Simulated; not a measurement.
Ca$_{8}$Ti$_{9}$O$_{24}$: single-point calculation (part 1 of 2)

- system: Ca$_{8}$Ti$_{9}$O$_{24}$ (defect cell, 41 atoms in the cell)
- method: DFT, HSE06, PAW, plane waves (unnamed code)

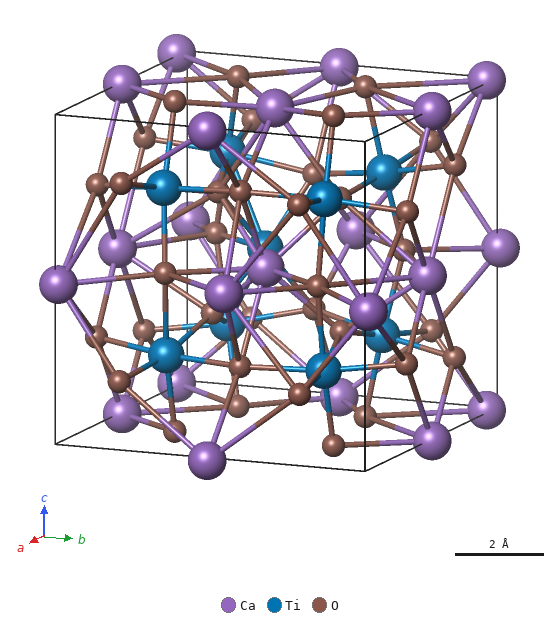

*The input geometry (ball-and-stick view of the cell of the calculation, seen slightly off an axis).*

Results in brief

```json
{"quantity": "outcome", "value": "converged"}
{"quantity": "electrons treated", "value": "332"}
{"quantity": "free energy", "value": "−50711.6528 eV"}
{"quantity": "Fermi energy", "value": "12.695 eV"}
{"quantity": "largest force (length of the vector)", "value": "0.716 eV/Å"}
{"quantity": "hardware", "value": "8 threads of Arm Neoverse-V2, 14 GiB of memory available, shared host"}
{"quantity": "wall time", "value": "2.9 min (CPU time 21 min)"}
{"quantity": "peak memory", "value": "2.3 GiB"}
```

Notes

Warnings of the run: the gap may close elsewhere in the zone; the state was not tested for a lower one. The k-point mesh is coarse for a cell of this size, so the results may not be converged.

Input file
```yaml
crystal:
  lattice:
    - [7.682614, 0.000000, 0.000000]
    - [0.000000, 7.682614, 0.000000]
    - [0.000000, 0.000000, 7.682614]
  atoms:
    - { symbol: Ca, position: [0.051484, 0.988040, 0.001982] }
    - { symbol: Ca, position: [0.973524, 0.999735, 0.479418] }
    - { symbol: Ca, position: [0.019891, 0.499169, 0.995373] }
    - { symbol: Ca, position: [0.987159, 0.539121, 0.498828] }
    - { symbol: Ca, position: [0.514665, 0.009700, 0.999568] }
    - { symbol: Ca, position: [0.485705, 0.982423, 0.492653] }
    - { symbol: Ca, position: [0.515823, 0.502936, 0.967893] }
    - { symbol: Ca, position: [0.625698, 0.518870, 0.504766] }
    - { symbol: Ti, position: [0.242481, 0.233466, 0.240334] }
    - { symbol: Ti, position: [0.245013, 0.235600, 0.760388] }
    - { symbol: Ti, position: [0.260283, 0.739617, 0.249678] }
    - { symbol: Ti, position: [0.257221, 0.745727, 0.742411] }
    - { symbol: Ti, position: [0.752077, 0.253191, 0.243631] }
    - { symbol: Ti, position: [0.761825, 0.249474, 0.752506] }
    - { symbol: Ti, position: [0.752335, 0.761237, 0.238328] }
    - { symbol: Ti, position: [0.757889, 0.766431, 0.760099] }
    - { symbol: Ti, position: [0.329584, 0.392834, 0.496586] }
    - { symbol: O, position: [0.291575, 0.288124, 0.002179] }
    - { symbol: O, position: [0.206164, 0.180507, 0.502706] }
    - { symbol: O, position: [0.271234, 0.690412, 0.000573] }
    - { symbol: O, position: [0.206519, 0.787376, 0.500661] }
    - { symbol: O, position: [0.687847, 0.253224, 0.000376] }
    - { symbol: O, position: [0.807393, 0.272509, 0.504068] }
    - { symbol: O, position: [0.690499, 0.766294, 0.999570] }
    - { symbol: O, position: [0.788430, 0.756966, 0.501174] }
    - { symbol: O, position: [0.992602, 0.203964, 0.205219] }
    - { symbol: O, position: [0.994775, 0.210910, 0.807588] }
    - { symbol: O, position: [0.994364, 0.786383, 0.215096] }
    - { symbol: O, position: [0.996343, 0.784399, 0.790180] }
    - { symbol: O, position: [0.494200, 0.291872, 0.324588] }
    - { symbol: O, position: [0.490183, 0.308896, 0.692769] }
    - { symbol: O, position: [0.497653, 0.708984, 0.303319] }
    - { symbol: O, position: [0.497153, 0.705951, 0.707364] }
    - { symbol: O, position: [0.293435, 0.986937, 0.207818] }
    - { symbol: O, position: [0.293868, 0.988879, 0.792194] }
    - { symbol: O, position: [0.194921, 0.492634, 0.296279] }
    - { symbol: O, position: [0.192583, 0.490990, 0.704881] }
    - { symbol: O, position: [0.701354, 0.006317, 0.268555] }
    - { symbol: O, position: [0.699309, 0.008265, 0.730042] }
    - { symbol: O, position: [0.785250, 0.505363, 0.236180] }
    - { symbol: O, position: [0.785813, 0.507341, 0.766907] }
  symmetry: { detect: false }
kpoints:
  mp_grid: { grid: [1, 1, 1], shift: [0.25, 0.25, 0.25] }
hamiltonian:
  xc: hse06
scf:
  occupations: { method: fermi_dirac, width: 0.01 }
output:
  forces: true
  eigenvalues: true
  populations: true
  eigenstates: { kpoints: [[0.25, 0.25, 0.25]], e_range: [-6.0, 6.0], localisation: true }
```

Run as:
```bash
dft run in.yaml --threads 8 --pin off --max-ram 13300MiB --runs-dir r --events-out ev --progress --plain
```

What the program printed
```
Pseudopotentials: kind: paw
Functional definition: HSE06
  parameter a = 0.25
  parameter omega = 0.11/bohr
  exchange = pbe_x - a*pbe_x_sr(omega) + a*exact_x_sr(omega)
  correlation = pbe_c
Crystal: 41 atoms, lattice volume = 453.448 Å³
Basis set: ecut = 420 eV, 8829 PW (Γ), exchange–correlation on 108×108×108 points (8 copies of the dense FFT grid, shifted against one another)
Bands: 207, of which v1, the nominal top of the filled ones, is band 166 counted from 1 (165 counted from 0)
Symmetry: 1 space group operations
k-points: 1
Non-local potential: Ca, projectors of the file, l = 0: 3, l = 1: 2, l = 2: 2
Non-local potential: Ti, projectors of the file, l = 0: 3, l = 1: 2, l = 2: 3, l = 3: 1
Non-local potential: O, projectors of the file, l = 0: 2, l = 1: 2, l = 2: 1
PAW form: soft (Blöchl's): semilocal exchange-correlation on the pseudo side does not see the compensation charge
PAW frozen core: Ca, regenerated for the run's functional, and the local potential with it (the file was generated under x = pbe(κ = 0.804, μ = 0.2195149727645171), c = pbe(β = 0.06672455060314922))
PAW frozen core: Ti, regenerated for the run's functional, and the local potential with it (the file was generated under x = pbe(κ = 0.804, μ = 0.2195149727645171), c = pbe(β = 0.06672455060314922))
PAW frozen core: O, regenerated for the run's functional, and the local potential with it (the file was generated under x = pbe(κ = 0.804, μ = 0.2195149727645171), c = pbe(β = 0.06672455060314922))
PAW one-centre angular grid: Ca, 110 points (default); XC on 64 Gauss nodes
PAW one-centre angular grid: Ti, 590 points (default); XC on 64 Gauss nodes
PAW one-centre angular grid: O, 110 points (default); XC on 96 Gauss nodes
Initial density: superposition of atomic densities (neutral atoms: chi_scale 0, normalization atom), corrected by the library's trained network
Initial wavefunctions: pseudopotential atomic-orbital guess
Functional: x = pbe(κ = 0.804, μ = 0.2195149727645171), c = pbe(β = 0.06672455060314922), warm-up for x = pbe(κ = 0.804, μ = 0.2195149727645171) + 0.25 (exact − pbe) at short range (hse, ω = 0.20786987370883472 Å⁻¹), c = pbe(β = 0.06672455060314922); HSE06 as pw.x's `hse` composes it (authors' and Libxc's form: `xc: wpbeh`)
SCF iter   1: F=—  HF=-50713.500540 eV  |F-HF|=—  |Δ(HF+E_count)|=         —  Δρ=1.61e-2  dr2=2.87e0  ethr=1.77e-3  ⟨swp⟩=17.0  Hψ=1008  notcnv=0
preconditioner: auto → none  [insulator: Δε(μ)=0.322 eV  Ē_g=13.046 eV  σ=0.010 eV  W_gap=1.00  n_scr=146 (ndim 8)  ℏωp=27.2 eV  f_vac=0.005  D(μ)=0.00/eV (n_scr^D=0)]
SCF iter   2: F=—  HF=-50713.303598 eV  |F-HF|=—  |Δ(HF+E_count)|=   1.97e-1  Δρ=1.26e-2  dr2=1.52e0  ethr=8.63e-4  ⟨swp⟩=10.0  Hψ=479  notcnv=0  defer=1
SCF iter   3: F=—  HF=-50713.290915 eV  |F-HF|=—  |Δ(HF+E_count)|=   1.27e-2  Δρ=7.36e-3  dr2=5.85e-1  ethr=4.58e-4  ⟨swp⟩=3.0  Hψ=419  notcnv=0  defer=5
SCF iter   4: F=—  HF=-50713.265025 eV  |F-HF|=—  |Δ(HF+E_count)|=   2.59e-2  Δρ=2.61e-3  dr2=7.08e-2  ethr=1.76e-4  ⟨swp⟩=4.0  Hψ=422  notcnv=0  defer=1
SCF iter   5: F=—  HF=-50713.264355 eV  |F-HF|=—  |Δ(HF+E_count)|=   6.70e-4  Δρ=1.97e-3  dr2=4.10e-2  ethr=2.13e-5  ⟨swp⟩=11.0  Hψ=550  notcnv=0  defer=1
SCF iter   6: F=—  HF=-50713.263693 eV  |F-HF|=—  |Δ(HF+E_count)|=   6.61e-4  Δρ=9.45e-4  dr2=9.47e-3  ethr=1.23e-5  ⟨swp⟩=3.0  Hψ=409  notcnv=0  defer=1
iter 7 solved again at ethr=3.37e-8 eV; its pass at ethr=2.85e-6 eV (dr2=1.12e-4 eV) is discarded
SCF iter   7: F=—  HF=-50713.263491 eV  |F-HF|=—  |Δ(HF+E_count)|=   2.03e-4  Δρ=1.13e-4  dr2=1.03e-4  ethr=3.37e-8  ⟨swp⟩=6.0  Hψ=802  notcnv=0  defer=2
SCF iter   8: F=—  HF=-50713.263491 eV  |F-HF|=—  |Δ(HF+E_count)|=   8.06e-7  Δρ=5.11e-5  dr2=2.62e-5  ethr=3.09e-8  ⟨swp⟩=3.0  Hψ=380  notcnv=0  defer=3
SCF iter   9: F=—  HF=-50713.263491 eV  |F-HF|=—  |Δ(HF+E_count)|=   9.04e-8  Δρ=1.51e-5  dr2=2.29e-6  ethr=7.89e-9  ⟨swp⟩=3.0  Hψ=388  notcnv=0  defer=3
SCF iter  10: F=-50713.263492 eV  HF=-50713.263492 eV  |F-HF|=5.81e-8  |Δ(HF+E_count)|=   2.85e-7  Δρ=3.58e-6  dr2=6.81e-8  ethr=6.90e-10  ⟨swp⟩=5.0  Hψ=491  notcnv=0  defer=1
SCF 1 converged in 10 iterations: F = -50713.263492 eV  dr2 = 6.81e-8
  greatest PAW one-centre occupation: 0.999 electrons in one spin orbital (limit 2), on the Ti atom at site 14 (counted from 0), in its partial waves of l = 0
Initial density: handed on by an earlier stage of this run
Initial wavefunctions: those handed on with the density
Functional: x = pbe(κ = 0.804, μ = 0.2195149727645171) + 0.25 (exact − pbe) at short range (hse, ω = 0.20786987370883472 Å⁻¹), c = pbe(β = 0.06672455060314922); HSE06 as pw.x's `hse` composes it (authors' and Libxc's form: `xc: wpbeh`)
Exchange kernel: α = 0.2500, screened, ω = 0.2079 Å⁻¹, Wigner–Seitz truncation, v(0) = 752.4712 eV·Å³, q-mesh 1×1×1, nearest image of the exchange supercell L = 7.68 Å, pair-density grid 40×40×40, without the augmentation charges, whose exchange is taken in its separable form (sized by the pseudopotential files, 54×54×54 at the most)
Frozen-core exchange: fock
iter 1 solved again at ethr=1.35e-3 eV; its pass at ethr=1.00e-1 eV (dr2=4.48e0 eV) is discarded
```
